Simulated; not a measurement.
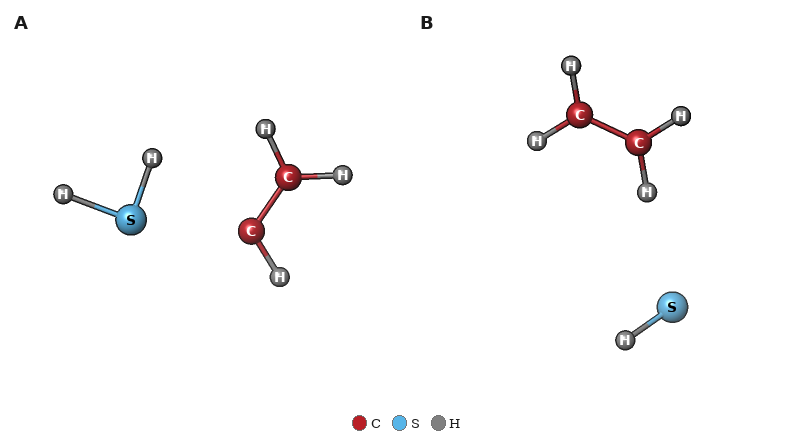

2 stationary structures of one formula. The species has charge −1 and is a spin singlet. Geometries: PBE-D4/def2-SVPD. Electronic energies: PBE-D4/def2-SVPD, without zero-point energy. No frequency run is at hand to confirm each as a minimum. Each is one conformer, not always the lowest.

### Rank them by energy, lowest first.

B is lowest (C1); A lies 2.351 eV above it (Cs).

Two timed runs behind this (inputs of 8 atoms) needed 43 s of wall time each, on 2 threads of Arm Neoverse V2. The hosts were shared with other jobs. The program was a development build.
